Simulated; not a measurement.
# Layer-resolved density of states of La/Al(110)

The density of states of La/Al(110), projected onto the atoms of each layer (PBE, 4 × 5 k-points in the plane). Symbols along the top name the layers, the dashed line is the Fermi level. The brightest or darkest 1 % of values share one colour.

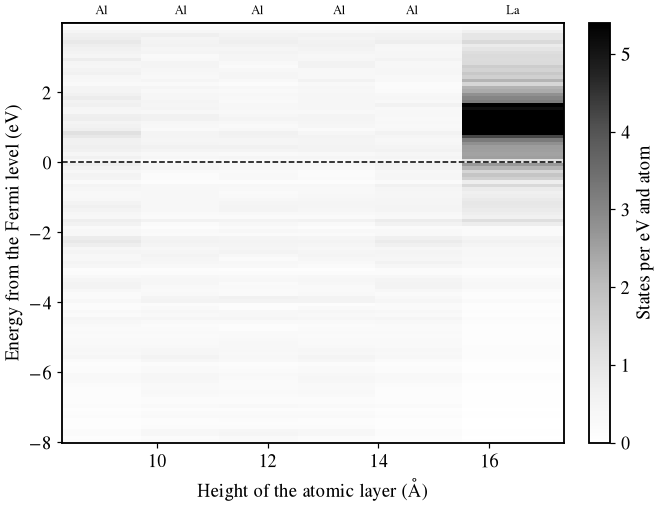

Within 1 eV of the Fermi level the La layer at 16.4 Å has the most states, 2.33 per eV and atom, and the Al layers at 10.4 and 13.3 Å the fewest, 0.36. There is one La atom to 23.2 Å² of surface. La sits on the upper face alone, in hollows; whether it would rather sit elsewhere isn't told here. The lower face is bare.

Unless a measurement is named, the values are calculated.

Cost of the run (relaxation of atoms and DOS, PBE, LaAl10, 22 atoms, k-mesh 4×5×1, cutoff 420 eV): 3.5 min of wall time on 4 threads of Arm Neoverse V1, shared host.
